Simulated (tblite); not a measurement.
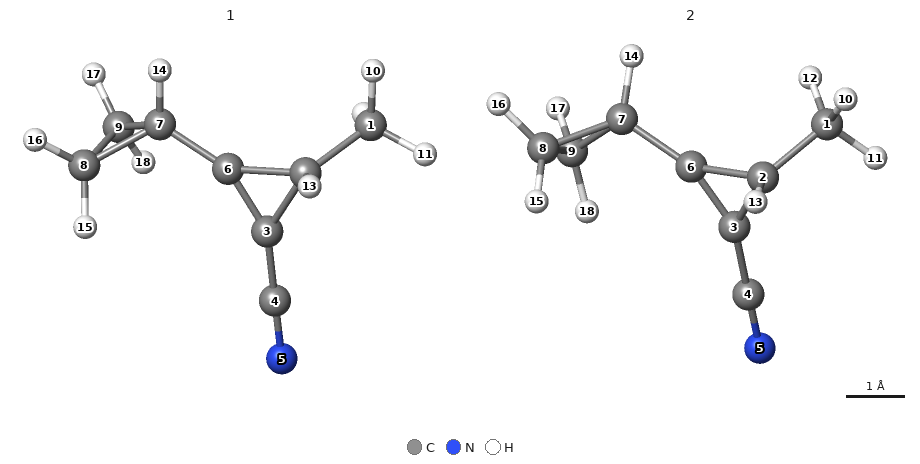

Two geometries of C8H9N, drawn at one scale. One is the start of a relaxation, the other its converged end. The picture is a ball-and-stick view, seen at a tilt.

Theory: tblite 0.8.0, GFN2-xTB geometry optimisation, gas phase. 

Question: Which one is relaxed?

Answer: Structure 1 is the relaxed one. The largest move after the best rigid fit is that of H18, 1.02 Å. By element the largest moves are H 1.02 Å, N 0.63 Å, C 0.47 Å. Some distances before and after: C3–C4 1.466 → 1.369 Å, C6–C7 1.487 → 1.435 Å, C9–H18 1.128 → 1.079 Å, C1–H10 1.135 → 1.089 Å. Among the angles between lasting bonds that change: C6–C7–C9 111.1° → 118.7°, C1–C2–H13 121.4° → 113.8°, H17–C9–H18 120.6° → 114.2°. Groups turn about C6–C7 by about 35°, C1–C2 by about 35°. Over 136 geometry steps the energy falls by 18.3 kcal/mol. Cost: 1.5 s on 1 thread of Arm Neoverse N1, with other jobs on the host.
